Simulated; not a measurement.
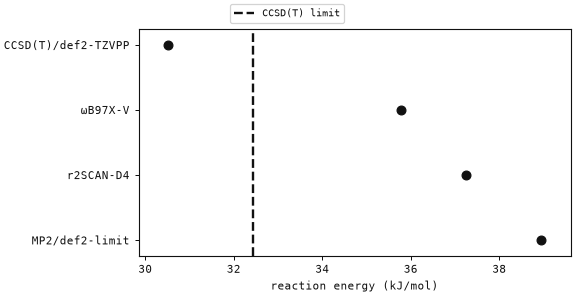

Electronic reaction energy of CH₆BFSi (BC(F)[SiH3]) + AlSiH₃S ([AlH]1[SiH2][S]1) → AlBSiH₄S ([BH2][Al]1[SiH2][S]1) + CH₅FSi (FC[SiH3]) (SMILES in brackets) at several levels (functionals in def2-TZVPP unless a basis is named), isolated molecules at PBE0-D4 triple-zeta geometries, minima by their frequencies, no zero-point or thermal terms. The line is frozen-core CCSD(T) at the basis limit (MP2 extrapolated from triple and quadruple zeta, plus CCSD(T) less MP2 in a smaller set). The distance of CCSD(T)/def2-TZVPP to the limit includes basis error.

Question: Which level comes closest to the line (CCSD(T) limit), and which misses most?

Answer: Closest CCSD(T)/def2-TZVPP (30.5 kJ/mol), against 32.4 kJ/mol; farthest MP2/def2-limit (38.9 kJ/mol).

Question: Give the values.

Answer:
| level | kJ/mol | less CCSD(T) limit |
| --- | --- | --- |
| CCSD(T)/def2-TZVPP | 30.5 | −1.9 |
| ωB97X-V | 35.8 | 3.3 |
| r2SCAN-D4 | 37.3 | 4.8 |
| MP2/def2-limit | 38.9 | 6.5 |
| CCSD(T) limit | 32.4 | 0.0 |
